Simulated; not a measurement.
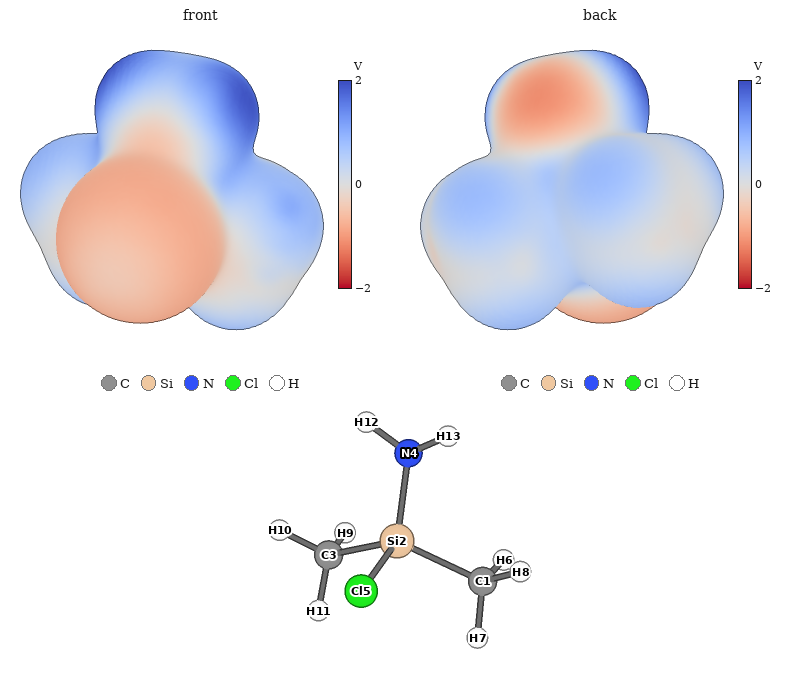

The picture shows: C₂H₈ClNSi (SMILES C[Si](C)(N)Cl). The electrostatic potential painted on the density surface at 0.002 e/bohr³, seen from the front and from behind; red is negative and blue positive. The bare structure is drawn below in the same view.

Geometry: PBE0-D4/def2-TZVP.

Computed with an electronic-structure code, RKS PBE0-D4/def2-TZVPP.

```json
{"atom": "C", "x (Å)": "-1.6701", "y (Å)": "0.0639", "z (Å)": "-0.3972"}
{"atom": "Si", "x (Å)": "0.1648", "y (Å)": "0.2693", "z (Å)": "-0.2049"}
{"atom": "C", "x (Å)": "1.1021", "y (Å)": "-1.3239", "z (Å)": "-0.0339"}
{"atom": "N", "x (Å)": "0.4724", "y (Å)": "1.2432", "z (Å)": "1.1671"}
{"atom": "Cl", "x (Å)": "0.8374", "y (Å)": "1.1484", "z (Å)": "-1.9794"}
{"atom": "H", "x (Å)": "-2.0915", "y (Å)": "-0.4464", "z (Å)": "0.4722"}
{"atom": "H", "x (Å)": "-1.8999", "y (Å)": "-0.5196", "z (Å)": "-1.2911"}
{"atom": "H", "x (Å)": "-2.1619", "y (Å)": "1.0344", "z (Å)": "-0.4996"}
{"atom": "H", "x (Å)": "0.7614", "y (Å)": "-1.8760", "z (Å)": "0.8454"}
{"atom": "H", "x (Å)": "2.1735", "y (Å)": "-1.1361", "z (Å)": "0.0706"}
{"atom": "H", "x (Å)": "0.9603", "y (Å)": "-1.9500", "z (Å)": "-0.9171"}
{"atom": "H", "x (Å)": "1.4209", "y (Å)": "1.3616", "z (Å)": "1.4874"}
{"atom": "H", "x (Å)": "-0.0490", "y (Å)": "2.0965", "z (Å)": "1.2953"}
```

Question: Which sites attract a positive test charge, and which a negative one?

Answer: A positive charge is drawn to the negative regions and a negative charge to the positive ones. The most negative region (about −1.0 V) lies over N4, the most positive (about +1.8 V) over H12 and H13. N4 is a likely acceptor of a hydrogen bond.

Cost: the PBE0-D4/def2-TZVPP single point behind this (13 atoms in its input) took 4.5 s on 4 threads of Arm Neoverse V1. The command was `dft run in.yaml --threads 4 --pin off --events-out ev --progress --plain --max-ram 10444MiB`. The host was shared, and the program was a development build.
